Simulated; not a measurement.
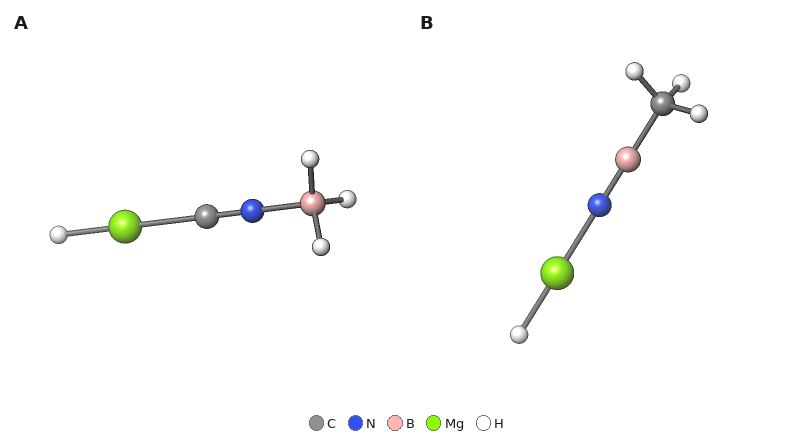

2 stationary structures of one formula. Geometries: PBE0-D4/def2-TZVP. Electronic energies: ωB97M-V/def2-TZVPP, without zero-point energy. No frequency run is at hand to confirm each as a minimum. Each is one conformer, not always the lowest.

**Rank them by energy, lowest first.**

B is lowest; A lies 2.031 eV above it.

Run times: two timed runs behind this (wB97M-V/def2-TZVPP; inputs of 8 atoms) needed 6 s of wall time each, on 2 threads of Intel Xeon Platinum 8375C. The hosts were shared, and the program was a development build.
